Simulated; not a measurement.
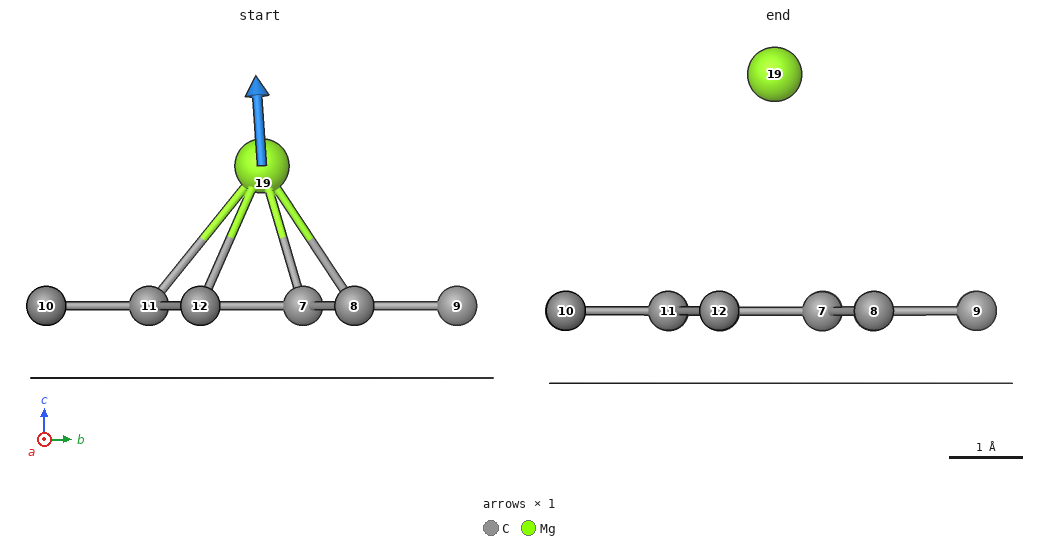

The structure of a slab of composition MgC18 before (left) and after (right) a relaxation, at one scale. The blue arrows give the displacements, at their true length.

A ball-and-stick model of the cell of the calculation, outlined in the plane, without the vacuum (origin shifted), seen along the a axis.

It is Mg on graphene monolayer, set down by a guess. The run was meant to prepare an end point of a later path (adatom hop) calculation, from a guessed geometry; whether the relaxed structure still is that end point isn't judged here.

Level of theory: DFT PBE-D3(BJ), scalar-relativistic, plane waves, PAW. Settings: plane-wave cutoff 420 eV; k-point mesh 2 × 2 × 1; occupations fermi dirac; smearing width 0.05 eV; no spin polarisation; atoms relaxed in a fixed cell; force threshold 0.03 eV/Å; at most 60 steps.

> What changed between the two?

The Mg atom moves most relative to the structure's centre: 1.28 Å at 9° to the normal (+c side). By element the largest moves are Mg 1.28 Å, C 0.08 Å. The cell doesn't change. Among the contacts that change: C–Mg 2.235 → 3.535 Å, C–Mg 2.324 → 3.555 Å, C–Mg 2.342 → 3.559 Å, C–Mg 2.509 → 3.598 Å. Near contacts open: C–Mg (2.23 → 3.54 Å), C–Mg (2.32 → 3.55 Å), C–Mg (2.34 → 3.56 Å), C–Mg (2.51 → 3.60 Å). Over 10 geometry steps the energy falls by 0.622 eV per cell of the calculation. Largest force component: 1.1 eV/Å at the start, 0.0096 eV/Å at the end.

Limits of the set-up: the periodic images lie only 7.4 Å apart, so the values are limited by the cell's size.

A run of the PBE-D3(BJ) relaxation behind this (19 atoms in its input) took 3 min of wall time on one thread of AMD EPYC (Zen 3), with a peak memory of 0.63 GiB. Command: `dft run input.yaml --threads 1 --pin off --max-ram 3072MiB --backend cpu --events-out ev --progress --plain --runs-dir out`. The host was shared with other jobs. The program was a development build.
